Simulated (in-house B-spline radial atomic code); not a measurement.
# Cm³⁴⁺: many-body perturbation calculation

Cm³⁴⁺, core [Kr] 4d10 4f14. Computed at this level: configuration interaction of two valence electrons with many-body perturbation theory for the core (screened one- and two-electron correlation potentials), Breit and QED, no-pair Dirac, B-spline basis (in-house B-spline radial atomic code).

## Input file
```
basis_form = 3
Z = 96
core_configuration = [Kr] 4d10 4f14
rms_radius = 5.815319278795736
mass_number = 247
speed_of_light = 137.035999084
box_radius = 2.5
lmax = 6
intervals = 56
virtual_cutoff = 18432.0
```

Launched within a batch (the task file carries these settings):
```bash
python <driver script> task.json out
```

The program writes its results to a structured record and prints no log; tables and figures of this report are taken from that record.

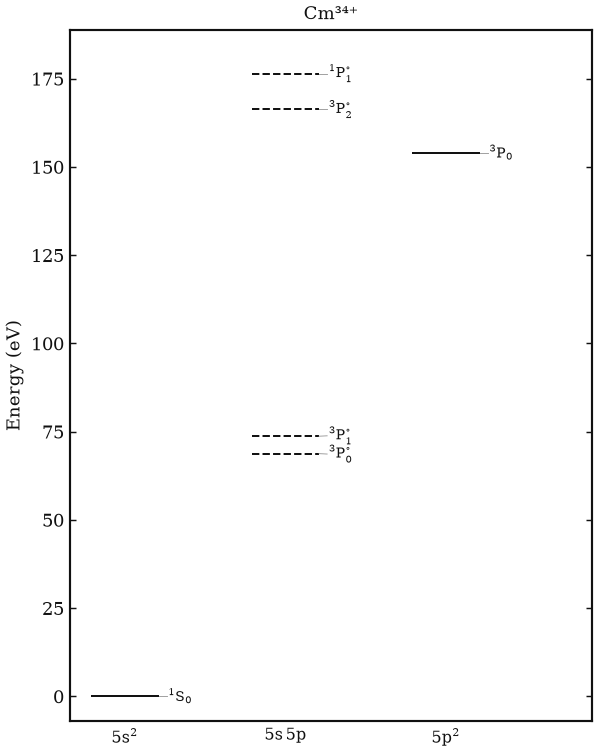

Levels of Cm³⁴⁺, two electrons outside the core [Kr] 4d¹⁰ 4f¹⁴. CI+MBPT: configuration interaction in the frozen-core Dirac–Hartree–Fock potential with screened core-valence correlation, Breit and QED terms; computed with a B-spline radial code. The lowest level is 5s² ¹S₀. The first excited level, 5s 5p ³P°₀, lies at 68.8 eV. It is also the lowest level of opposite parity. The ionisation energy is 1291 eV, against 1289 eV from CI without core-valence correlation and a tabulated theoretical value of 1300 eV.

| Level | E (eV) |
| --- | --- |
| 5s² ¹S₀ | 0 |
| 5s 5p ³P°₀ | 68.77 |
| 5s 5p ³P°₁ | 73.70 |
| 5p² ³P₀ | 154.0 |
| 5s 5p ³P°₂ | 166.3 |
| 5s 5p ¹P°₁ | 176.5 |

## Results in brief

- outcome: converged
- hardware: 1 CPU thread, shared host
- wall time: 4.1 min
